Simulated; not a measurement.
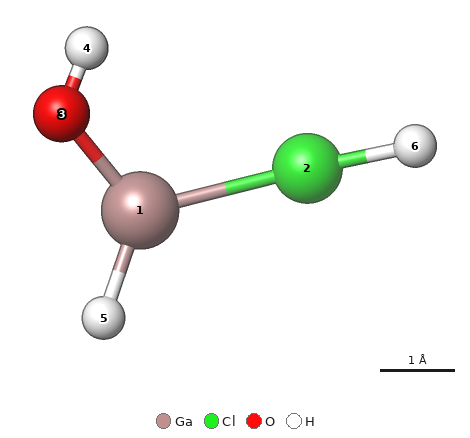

Figure 1. The starting structure (ball-and-stick view, seen on its broad side; atoms are numbered from 1 in the order of the input). Sticks mark near contacts.

**Molecular dynamics, with input and output: GaH$_{3}$ClO (part 1 of 3)**

The run: molecular dynamics of GaH$_{3}$ClO, multiplicity 2. Method and program: UKS CAM-B3LYP-D4/def2-SVP.

It belongs to a series of runs on one base structure; here: dynamics from the highest image of the converged band. Figures and captions count atoms from 1; the log counts them from 0 in places.

The input
```yaml
crystal:
  periodic: [false, false, false]
  atoms:
    - { symbol: Ga, position_ang: [-0.180835, -0.1984, -0.050574] }
    - { symbol: Cl, position_ang: [-0.044965, -0.298941, 2.313091] }
    - { symbol: O, position_ang: [1.366903, -0.343416, -0.908072] }
    - { symbol: H, position_ang: [2.112044, -0.694294, -0.40661] }
    - { symbol: H, position_ang: [-1.393494, 0.428741, -0.81342] }
    - { symbol: H, position_ang: [0.180848, 0.15441, 3.785684] }
magnetization:
  spin_polarized: true
  initial_magnetization: 1
basis:
  gaussian: { orbitals: def2-SVP }
hamiltonian:
  xc: cam_b3lyp
  dispersion: d4
md:
  timestep: 0.5
  n_steps: 200
  ensemble: nve
  temperature: 300.0
  initial_velocities: maxwell_boltzmann
  seed: 9276
```

Hardware: 4 threads of Intel Xeon @ 2.80GHz (Skylake/Cascade Lake), 24 GiB of memory available, shared host.

Launched with:
```bash
dft run input.yaml --threads 4 --pin off --max-ram 5120MiB --backend cpu --events-out ev --progress --plain --runs-dir out
```

Log
```
Engine: dft, x86_64-unknown-linux-gnu
Functional definition: CAM-B3LYP
  parameter alpha = 0.19
  parameter beta = 0.46
  parameter omega = 0.33/bohr
  parameter ac = 0.81
  exchange = (1 - alpha - beta)*b88_x + beta*b88_x_sr(omega) + alpha*exact_x + beta*exact_x_lr(omega)
  correlation = (1 - ac)*vwn5_c + ac*lyp_c
810 factors; integrals over basis functions are off by at most 3.6e-4 eV
234 factors; integrals over basis functions are off by at most 4.5e-6 eV
mean field evaluation 1: about -66980.4211 eV, gradient 3.8e1 eV
mean field evaluation 2: about -66964.3411 eV, gradient 7.4e1 eV
mean field evaluation 4: about -66985.8835 eV, gradient 3.1e0 eV
mean field evaluation 8: about -66985.9300 eV, gradient 1.4e-1 eV
mean field evaluation 16: about -66985.9307 eV, gradient 3.7e-4 eV
mean field -66985.93069873 eV, -2461.6875484839 hartree, gradient 3.7e-5 eV, S^2 0.767546; 0 other end points of the search recorded, 0 dependent functions left out
the calculation of the forces begins
reference -66985.93082412 eV, -2461.6875530916 hartree; 30, 29 occupied and 49, 50 virtual orbitals, 810 factors
md step     0: t =     0.00 fs  T =   300.0 K  F+E_penalty+E_count = -66986.01823321 eV  E_kin = 0.155112 eV  conserved = -66985.86312121 eV  (33 SCF iters)
these checks for a lower state are left out or cut short: starts, cluster_reference, orbital_swaps, neighbouring_geometries, increment
810 factors; integrals over basis functions are off by at most 3.6e-4 eV
234 factors; integrals over basis functions are off by at most 4.5e-6 eV
mean field -66985.92005550 eV, -2461.6871573524 hartree, gradient 5.3e-5 eV, S^2 0.767477; 0 other end points of the search recorded, 0 dependent functions left out
the calculation of the forces begins
reference -66985.92018053 eV, -2461.6871619471 hartree; 30, 29 occupied and 49, 50 virtual orbitals, 810 factors
md step     1: t =     0.50 fs  T =   279.7 K  F+E_penalty+E_count = -66986.00756363 eV  E_kin = 0.144606 eV  conserved = -66985.86295752 eV  (32 SCF iters)
[... from here on the SCF iterations and repeated set-up lines of each step are left out, up to the last step ...]
md step     2: t =     1.00 fs  T =   228.4 K  F+E_penalty+E_count = -66985.98008670 eV  E_kin = 0.118091 eV  conserved = -66985.86199563 eV  (33 SCF iters)
md step     3: t =     1.50 fs  T =   175.0 K  F+E_penalty+E_count = -66985.95123282 eV  E_kin = 0.090467 eV  conserved = -66985.86076533 eV  (34 SCF iters)
md step     4: t =     2.00 fs  T =   153.8 K  F+E_penalty+E_count = -66985.93975093 eV  E_kin = 0.079501 eV  conserved = -66985.86024973 eV  (33 SCF iters)
md step     5: t =     2.50 fs  T =   178.8 K  F+E_penalty+E_count = -66985.95335216 eV  E_kin = 0.092439 eV  conserved = -66985.86091294 eV  (32 SCF iters)
md step     6: t =     3.00 fs  T =   232.0 K  F+E_penalty+E_count = -66985.98211843 eV  E_kin = 0.119966 eV  conserved = -66985.86215243 eV  (35 SCF iters)
md step     7: t =     3.50 fs  T =   278.6 K  F+E_penalty+E_count = -66986.00706911 eV  E_kin = 0.144065 eV  conserved = -66985.86300397 eV  (34 SCF iters)
md step     8: t =     4.00 fs  T =   292.6 K  F+E_penalty+E_count = -66986.01434651 eV  E_kin = 0.151300 eV  conserved = -66985.86304674 eV  (34 SCF iters)
md step     9: t =     4.50 fs  T =   270.1 K  F+E_penalty+E_count = -66986.00211941 eV  E_kin = 0.139637 eV  conserved = -66985.86248281 eV  (34 SCF iters)
md step    10: t =     5.00 fs  T =   225.3 K  F+E_penalty+E_count = -66985.97821891 eV  E_kin = 0.116497 eV  conserved = -66985.86172232 eV  (34 SCF iters)
md step    11: t =     5.50 fs  T =   179.9 K  F+E_penalty+E_count = -66985.95408018 eV  E_kin = 0.092996 eV  conserved = -66985.86108398 eV  (35 SCF iters)
md step    12: t =     6.00 fs  T =   152.6 K  F+E_penalty+E_count = -66985.93963447 eV  E_kin = 0.078901 eV  conserved = -66985.86073382 eV  (33 SCF iters)
md step    13: t =     6.50 fs  T =   154.1 K  F+E_penalty+E_count = -66985.94043129 eV  E_kin = 0.079699 eV  conserved = -66985.86073277 eV  (31 SCF iters)
md step    14: t =     7.00 fs  T =   184.5 K  F+E_penalty+E_count = -66985.95649485 eV  E_kin = 0.095413 eV  conserved = -66985.86108139 eV  (32 SCF iters)
md step    15: t =     7.50 fs  T =   233.2 K  F+E_penalty+E_count = -66985.98231228 eV  E_kin = 0.120591 eV  conserved = -66985.86172079 eV  (34 SCF iters)
md step    16: t =     8.00 fs  T =   281.3 K  F+E_penalty+E_count = -66986.00794440 eV  E_kin = 0.145456 eV  conserved = -66985.86248848 eV  (35 SCF iters)
md step    17: t =     8.50 fs  T =   307.1 K  F+E_penalty+E_count = -66986.02185483 eV  E_kin = 0.158786 eV  conserved = -66985.86306891 eV  (32 SCF iters)
md step    18: t =     9.00 fs  T =   295.8 K  F+E_penalty+E_count = -66986.01597988 eV  E_kin = 0.152930 eV  conserved = -66985.86304964 eV  (33 SCF iters)
md step    19: t =     9.50 fs  T =   250.7 K  F+E_penalty+E_count = -66985.99183715 eV  E_kin = 0.129622 eV  conserved = -66985.86221494 eV  (32 SCF iters)
md step    20: t =    10.00 fs  T =   197.5 K  F+E_penalty+E_count = -66985.96310342 eV  E_kin = 0.102138 eV  conserved = -66985.86096533 eV  (34 SCF iters)
md step    21: t =    10.50 fs  T =   171.6 K  F+E_penalty+E_count = -66985.94898813 eV  E_kin = 0.088726 eV  conserved = -66985.86026262 eV  (34 SCF iters)
md step    22: t =    11.00 fs  T =   192.1 K  F+E_penalty+E_count = -66985.96005073 eV  E_kin = 0.099314 eV  conserved = -66985.86073700 eV  (32 SCF iters)
md step    23: t =    11.50 fs  T =   246.2 K  F+E_penalty+E_count = -66985.98922515 eV  E_kin = 0.127273 eV  conserved = -66985.86195243 eV  (35 SCF iters)
md step    24: t =    12.00 fs  T =   299.9 K  F+E_penalty+E_count = -66986.01800668 eV  E_kin = 0.155083 eV  conserved = -66985.86292379 eV  (34 SCF iters)
md step    25: t =    12.50 fs  T =   324.4 K  F+E_penalty+E_count = -66986.03082647 eV  E_kin = 0.167725 eV  conserved = -66985.86310121 eV  (34 SCF iters)
md step    26: t =    13.00 fs  T =   311.7 K  F+E_penalty+E_count = -66986.02377734 eV  E_kin = 0.161173 eV  conserved = -66985.86260451 eV  (35 SCF iters)
md step    27: t =    13.50 fs  T =   274.1 K  F+E_penalty+E_count = -66986.00354745 eV  E_kin = 0.141708 eV  conserved = -66985.86183957 eV  (34 SCF iters)
md step    28: t =    14.00 fs  T =   232.8 K  F+E_penalty+E_count = -66985.98153293 eV  E_kin = 0.120378 eV  conserved = -66985.86115466 eV  (32 SCF iters)
md step    29: t =    14.50 fs  T =   208.1 K  F+E_penalty+E_count = -66985.96833444 eV  E_kin = 0.107592 eV  conserved = -66985.86074247 eV  (32 SCF iters)
md step    30: t =    15.00 fs  T =   212.3 K  F+E_penalty+E_count = -66985.97046074 eV  E_kin = 0.109781 eV  conserved = -66985.86067970 eV  (32 SCF iters)
md step    31: t =    15.50 fs  T =   247.4 K  F+E_penalty+E_count = -66985.98891209 eV  E_kin = 0.127936 eV  conserved = -66985.86097614 eV  (33 SCF iters)
md step    32: t =    16.00 fs  T =   304.4 K  F+E_penalty+E_count = -66986.01899102 eV  E_kin = 0.157407 eV  conserved = -66985.86158379 eV  (35 SCF iters)
md step    33: t =    16.50 fs  T =   365.3 K  F+E_penalty+E_count = -66986.05121458 eV  E_kin = 0.188855 eV  conserved = -66985.86235916 eV  (33 SCF iters)
md step    34: t =    17.00 fs  T =   407.8 K  F+E_penalty+E_count = -66986.07384197 eV  E_kin = 0.210832 eV  conserved = -66985.86300996 eV  (32 SCF iters)
md step    35: t =    17.50 fs  T =   414.9 K  F+E_penalty+E_count = -66986.07762774 eV  E_kin = 0.214503 eV  conserved = -66985.86312469 eV  (33 SCF iters, 3 dispersion substeps)
md step    36: t =    18.00 fs  T =   386.0 K  F+E_penalty+E_count = -66986.06200995 eV  E_kin = 0.199586 eV  conserved = -66985.86242380 eV  (32 SCF iters, 3 dispersion substeps)
md step    37: t =    18.50 fs  T =   343.4 K  F+E_penalty+E_count = -66986.03872000 eV  E_kin = 0.177531 eV  conserved = -66985.86118862 eV  (33 SCF iters, 3 dispersion substeps)
md step    38: t =    19.00 fs  T =   322.1 K  F+E_penalty+E_count = -66986.02686643 eV  E_kin = 0.166535 eV  conserved = -66985.86033132 eV  (30 SCF iters, 3 dispersion substeps)
md step    39: t =    19.50 fs  T =   345.7 K  F+E_penalty+E_count = -66986.03934341 eV  E_kin = 0.178732 eV  conserved = -66985.86061133 eV  (33 SCF iters, 3 dispersion substeps)
md step    40: t =    20.00 fs  T =   406.6 K  F+E_penalty+E_count = -66986.07198503 eV  E_kin = 0.210220 eV  conserved = -66985.86176524 eV  (34 SCF iters, 3 dispersion substeps)
md step    41: t =    20.50 fs  T =   472.8 K  F+E_penalty+E_count = -66986.10727664 eV  E_kin = 0.244450 eV  conserved = -66985.86282635 eV  (32 SCF iters, 3 dispersion substeps)
md step    42: t =    21.00 fs  T =   513.0 K  F+E_penalty+E_count = -66986.12837539 eV  E_kin = 0.265241 eV  conserved = -66985.86313489 eV  (33 SCF iters, 3 dispersion substeps)
md step    43: t =    21.50 fs  T =   515.7 K  F+E_penalty+E_count = -66986.12936028 eV  E_kin = 0.266640 eV  conserved = -66985.86272062 eV  (32 SCF iters, 3 dispersion substeps)
md step    44: t =    22.00 fs  T =   490.4 K  F+E_penalty+E_count = -66986.11554697 eV  E_kin = 0.253575 eV  conserved = -66985.86197225 eV  (32 SCF iters, 3 dispersion substeps)
md step    45: t =    22.50 fs  T =   457.8 K  F+E_penalty+E_count = -66986.09796446 eV  E_kin = 0.236706 eV  conserved = -66985.86125842 eV  (34 SCF iters, 3 dispersion substeps)
md step    46: t =    23.00 fs  T =   438.6 K  F+E_penalty+E_count = -66986.08759422 eV  E_kin = 0.226798 eV  conserved = -66985.86079575 eV  (32 SCF iters, 3 dispersion substeps)
md step    47: t =    23.50 fs  T =   446.9 K  F+E_penalty+E_count = -66986.09171652 eV  E_kin = 0.231041 eV  conserved = -66985.86067551 eV  (33 SCF iters, 3 dispersion substeps)
md step    48: t =    24.00 fs  T =   486.1 K  F+E_penalty+E_count = -66986.11224255 eV  E_kin = 0.251325 eV  conserved = -66985.86091707 eV  (31 SCF iters, 3 dispersion substeps)
md step    49: t =    24.50 fs  T =   549.0 K  F+E_penalty+E_count = -66986.14534211 eV  E_kin = 0.283857 eV  conserved = -66985.86148491 eV  (33 SCF iters, 3 dispersion substeps)
md step    50: t =    25.00 fs  T =   618.7 K  F+E_penalty+E_count = -66986.18213128 eV  E_kin = 0.319874 eV  conserved = -66985.86225727 eV  (34 SCF iters, 3 dispersion substeps)
md step    51: t =    25.50 fs  T =   672.8 K  F+E_penalty+E_count = -66986.21085348 eV  E_kin = 0.347886 eV  conserved = -66985.86296762 eV  (34 SCF iters, 3 dispersion substeps)
md step    52: t =    26.00 fs  T =   692.5 K  F+E_penalty+E_count = -66986.22125673 eV  E_kin = 0.358043 eV  conserved = -66985.86321365 eV  (34 SCF iters, 3 dispersion substeps)
md step    53: t =    26.50 fs  T =   673.3 K  F+E_penalty+E_count = -66986.21076376 eV  E_kin = 0.348107 eV  conserved = -66985.86265634 eV  (34 SCF iters, 3 dispersion substeps)
md step    54: t =    27.00 fs  T =   633.6 K  F+E_penalty+E_count = -66986.18904854 eV  E_kin = 0.327596 eV  conserved = -66985.86145234 eV  (34 SCF iters, 3 dispersion substeps)
md step    55: t =    27.50 fs  T =   608.2 K  F+E_penalty+E_count = -66986.17492988 eV  E_kin = 0.314488 eV  conserved = -66985.86044181 eV  (32 SCF iters, 3 dispersion substeps)
md step    56: t =    28.00 fs  T =   625.1 K  F+E_penalty+E_count = -66986.18368839 eV  E_kin = 0.323192 eV  conserved = -66985.86049629 eV  (33 SCF iters, 3 dispersion substeps)
md step    57: t =    28.50 fs  T =   682.7 K  F+E_penalty+E_count = -66986.21455391 eV  E_kin = 0.353007 eV  conserved = -66985.86154720 eV  (33 SCF iters, 3 dispersion substeps)
md step    58: t =    29.00 fs  T =   752.4 K  F+E_penalty+E_count = -66986.25167249 eV  E_kin = 0.388999 eV  conserved = -66985.86267303 eV  (33 SCF iters, 3 dispersion substeps)
md step    59: t =    29.50 fs  T =   801.2 K  F+E_penalty+E_count = -66986.27737189 eV  E_kin = 0.414261 eV  conserved = -66985.86311115 eV  (32 SCF iters, 3 dispersion substeps)
md step    60: t =    30.00 fs  T =   814.2 K  F+E_penalty+E_count = -66986.28379318 eV  E_kin = 0.420997 eV  conserved = -66985.86279634 eV  (32 SCF iters, 3 dispersion substeps)
md step    61: t =    30.50 fs  T =   797.9 K  F+E_penalty+E_count = -66986.27464484 eV  E_kin = 0.412549 eV  conserved = -66985.86209542 eV  (32 SCF iters, 3 dispersion substeps)
md step    62: t =    31.00 fs  T =   771.2 K  F+E_penalty+E_count = -66986.26011443 eV  E_kin = 0.398720 eV  conserved = -66985.86139459 eV  (33 SCF iters, 3 dispersion substeps)
md step    63: t =    31.50 fs  T =   754.3 K  F+E_penalty+E_count = -66986.25091393 eV  E_kin = 0.389987 eV  conserved = -66985.86092682 eV  (33 SCF iters, 3 dispersion substeps)
md step    64: t =    32.00 fs  T =   761.3 K  F+E_penalty+E_count = -66986.25438689 eV  E_kin = 0.393600 eV  conserved = -66985.86078714 eV  (31 SCF iters, 3 dispersion substeps)
md step    65: t =    32.50 fs  T =   796.4 K  F+E_penalty+E_count = -66986.27275889 eV  E_kin = 0.411766 eV  conserved = -66985.86099296 eV  (34 SCF iters, 3 dispersion substeps)
md step    66: t =    33.00 fs  T =   853.4 K  F+E_penalty+E_count = -66986.30276336 eV  E_kin = 0.441252 eV  conserved = -66985.86151167 eV  (32 SCF iters, 3 dispersion substeps)
md step    67: t =    33.50 fs  T =   916.8 K  F+E_penalty+E_count = -66986.33625523 eV  E_kin = 0.474018 eV  conserved = -66985.86223692 eV  (32 SCF iters, 3 dispersion substeps)
md step    68: t =    34.00 fs  T =   965.5 K  F+E_penalty+E_count = -66986.36213941 eV  E_kin = 0.499208 eV  conserved = -66985.86293112 eV  (32 SCF iters, 3 dispersion substeps)
md step    69: t =    34.50 fs  T =   980.8 K  F+E_penalty+E_count = -66986.37033784 eV  E_kin = 0.507126 eV  conserved = -66985.86321143 eV  (33 SCF iters, 3 dispersion substeps)
md step    70: t =    35.00 fs  T =   957.3 K  F+E_penalty+E_count = -66986.35770173 eV  E_kin = 0.494982 eV  conserved = -66985.86271969 eV  (33 SCF iters, 3 dispersion substeps)
md step    71: t =    35.50 fs  T =   911.8 K  F+E_penalty+E_count = -66986.33297144 eV  E_kin = 0.471441 eV  conserved = -66985.86153034 eV  (32 SCF iters, 3 dispersion substeps)
md step    72: t =    36.00 fs  T =   878.9 K  F+E_penalty+E_count = -66986.31485109 eV  E_kin = 0.454430 eV  conserved = -66985.86042122 eV  (32 SCF iters, 3 dispersion substeps)
md step    73: t =    36.50 fs  T =   889.3 K  F+E_penalty+E_count = -66986.32013714 eV  E_kin = 0.459805 eV  conserved = -66985.86033262 eV  (31 SCF iters, 3 dispersion substeps)
md step    74: t =    37.00 fs  T =   945.4 K  F+E_penalty+E_count = -66986.35016366 eV  E_kin = 0.488816 eV  conserved = -66985.86134772 eV  (33 SCF iters, 3 dispersion substeps)
md step    75: t =    37.50 fs  T =  1019.3 K  F+E_penalty+E_count = -66986.38962689 eV  E_kin = 0.527035 eV  conserved = -66985.86259212 eV  (33 SCF iters, 3 dispersion substeps)
md step    76: t =    38.00 fs  T =  1075.2 K  F+E_penalty+E_count = -66986.41913508 eV  E_kin = 0.555926 eV  conserved = -66985.86320930 eV  (32 SCF iters, 3 dispersion substeps)
md step    77: t =    38.50 fs  T =  1093.0 K  F+E_penalty+E_count = -66986.42813360 eV  E_kin = 0.565109 eV  conserved = -66985.86302483 eV  (31 SCF iters, 3 dispersion substeps)
md step    78: t =    39.00 fs  T =  1075.2 K  F+E_penalty+E_count = -66986.41829383 eV  E_kin = 0.555933 eV  conserved = -66985.86236101 eV  (33 SCF iters, 3 dispersion substeps)
md step    79: t =    39.50 fs  T =  1039.7 K  F+E_penalty+E_count = -66986.39917899 eV  E_kin = 0.537567 eV  conserved = -66985.86161221 eV  (33 SCF iters, 3 dispersion substeps)
md step    80: t =    40.00 fs  T =  1008.0 K  F+E_penalty+E_count = -66986.38222895 eV  E_kin = 0.521190 eV  conserved = -66985.86103847 eV  (31 SCF iters, 3 dispersion substeps)
md step    81: t =    40.50 fs  T =   997.4 K  F+E_penalty+E_count = -66986.37645797 eV  E_kin = 0.515693 eV  conserved = -66985.86076547 eV  (32 SCF iters, 3 dispersion substeps)
md step    82: t =    41.00 fs  T =  1016.1 K  F+E_penalty+E_count = -66986.38620763 eV  E_kin = 0.525366 eV  conserved = -66985.86084181 eV  (32 SCF iters, 3 dispersion substeps)
md step    83: t =    41.50 fs  T =  1061.8 K  F+E_penalty+E_count = -66986.41025543 eV  E_kin = 0.548989 eV  conserved = -66985.86126670 eV  (32 SCF iters, 3 dispersion substeps)
md step    84: t =    42.00 fs  T =  1121.7 K  F+E_penalty+E_count = -66986.44190511 eV  E_kin = 0.579940 eV  conserved = -66985.86196487 eV  (32 SCF iters, 3 dispersion substeps)
md step    85: t =    42.50 fs  T =  1175.3 K  F+E_penalty+E_count = -66986.47042293 eV  E_kin = 0.607701 eV  conserved = -66985.86272211 eV  (31 SCF iters, 3 dispersion substeps)
md step    86: t =    43.00 fs  T =  1202.0 K  F+E_penalty+E_count = -66986.48465545 eV  E_kin = 0.621498 eV  conserved = -66985.86315708 eV  (32 SCF iters, 3 dispersion substeps)
md step    87: t =    43.50 fs  T =  1191.6 K  F+E_penalty+E_count = -66986.47897789 eV  E_kin = 0.616114 eV  conserved = -66985.86286390 eV  (32 SCF iters, 3 dispersion substeps)
md step    88: t =    44.00 fs  T =  1155.1 K  F+E_penalty+E_count = -66986.45905041 eV  E_kin = 0.597237 eV  conserved = -66985.86181371 eV  (31 SCF iters, 3 dispersion substeps)
md step    89: t =    44.50 fs  T =  1123.3 K  F+E_penalty+E_count = -66986.44147744 eV  E_kin = 0.580789 eV  conserved = -66985.86068819 eV  (32 SCF iters, 3 dispersion substeps)
md step    90: t =    45.00 fs  T =  1127.2 K  F+E_penalty+E_count = -66986.44327866 eV  E_kin = 0.582821 eV  conserved = -66985.86045738 eV  (32 SCF iters, 3 dispersion substeps)
md step    91: t =    45.50 fs  T =  1173.1 K  F+E_penalty+E_count = -66986.46787453 eV  E_kin = 0.606533 eV  conserved = -66985.86134199 eV  (32 SCF iters, 3 dispersion substeps)
md step    92: t =    46.00 fs  T =  1236.7 K  F+E_penalty+E_count = -66986.50196779 eV  E_kin = 0.639422 eV  conserved = -66985.86254566 eV  (31 SCF iters, 3 dispersion substeps)
md step    93: t =    46.50 fs  T =  1283.7 K  F+E_penalty+E_count = -66986.52691237 eV  E_kin = 0.663740 eV  conserved = -66985.86317255 eV  (32 SCF iters, 3 dispersion substeps)
md step    94: t =    47.00 fs  T =  1294.1 K  F+E_penalty+E_count = -66986.53211016 eV  E_kin = 0.669126 eV  conserved = -66985.86298397 eV  (32 SCF iters, 3 dispersion substeps)
md step    95: t =    47.50 fs  T =  1270.7 K  F+E_penalty+E_count = -66986.51929274 eV  E_kin = 0.657002 eV  conserved = -66985.86229101 eV  (33 SCF iters, 3 dispersion substeps)
md step    96: t =    48.00 fs  T =  1231.8 K  F+E_penalty+E_count = -66986.49840770 eV  E_kin = 0.636894 eV  conserved = -66985.86151389 eV  (31 SCF iters, 3 dispersion substeps)
md step    97: t =    48.50 fs  T =  1199.8 K  F+E_penalty+E_count = -66986.48126123 eV  E_kin = 0.620321 eV  conserved = -66985.86093992 eV  (31 SCF iters, 3 dispersion substeps)
md step    98: t =    49.00 fs  T =  1191.6 K  F+E_penalty+E_count = -66986.47682324 eV  E_kin = 0.616121 eV  conserved = -66985.86070265 eV  (31 SCF iters, 3 dispersion substeps)
md step    99: t =    49.50 fs  T =  1214.6 K  F+E_penalty+E_count = -66986.48885583 eV  E_kin = 0.628018 eV  conserved = -66985.86083803 eV  (33 SCF iters, 3 dispersion substeps)
md step   100: t =    50.00 fs  T =  1264.7 K  F+E_penalty+E_count = -66986.51520426 eV  E_kin = 0.653883 eV  conserved = -66985.86132096 eV  (33 SCF iters, 3 dispersion substeps)
md step   101: t =    50.50 fs  T =  1327.1 K  F+E_penalty+E_count = -66986.54824305 eV  E_kin = 0.686189 eV  conserved = -66985.86205442 eV  (33 SCF iters, 3 dispersion substeps)
md step   102: t =    51.00 fs  T =  1380.6 K  F+E_penalty+E_count = -66986.57662160 eV  E_kin = 0.713801 eV  conserved = -66985.86282072 eV  (32 SCF iters, 3 dispersion substeps)
md step   103: t =    51.50 fs  T =  1403.5 K  F+E_penalty+E_count = -66986.58893897 eV  E_kin = 0.725687 eV  conserved = -66985.86325161 eV  (33 SCF iters, 3 dispersion substeps)
```

Time and hardware: the CAM-B3LYP-D4/def2-SVP dynamics run behind this (6 atoms in its input) took 5.2 min of wall time on 4 threads of Intel Xeon at 2.8 GHz (Skylake/Cascade Lake). The machine was shared with other jobs. The program was a development build.
